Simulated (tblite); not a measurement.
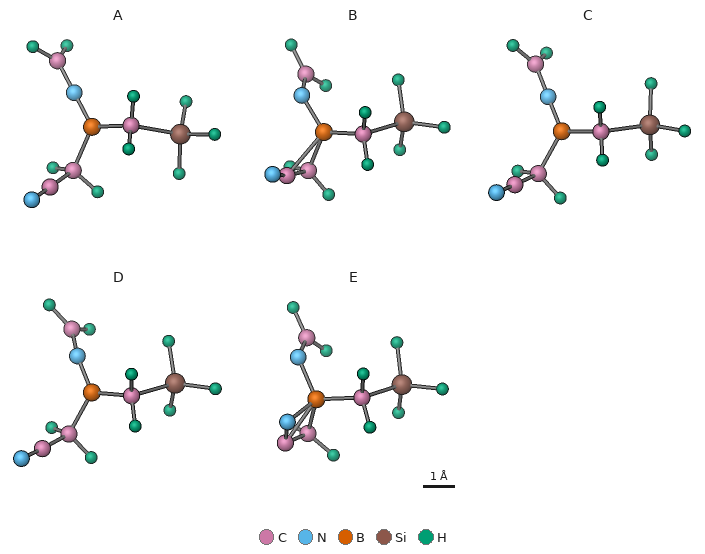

5 geometries from one relaxation of C4H9BN2Si, in shuffled order. Style: ball-and-stick. Shown at a tilt.

Method: GFN2-xTB geometry optimisation, gas phase (tblite). 

> Order the frames from highest to lowest energy.

E, B, D, C, A. They are steps 0, 11, 21, 78, 139, at +70.4 kcal/mol, +29.5 kcal/mol, +4.81 kcal/mol, +0.58 kcal/mol relative to the last. Over 139 geometry steps the energy falls by 70.4 kcal/mol. An H atom moves most after the best rigid fit: 1.62 Å. Largest moves by element: H 1.62 Å, N 1.47 Å, B 0.74 Å, C 0.68 Å, Si 0.59 Å. Among the contacts that change: B–N 1.520 → 3.452 Å, B–C 1.751 → 2.486 Å, B–N 1.540 → 1.339 Å, C–N 1.287 → 1.240 Å. Bonds break: B–N (1.52 → 3.45 Å). Among the angles between lasting bonds that change: C–C–N 120.1° → 178.9°, C–N–B 122.9° → 178.4°, B–C–C 69.3° → 109.1°. Cost: 0.9 s on 1 thread of Arm Neoverse V2 (shared host).
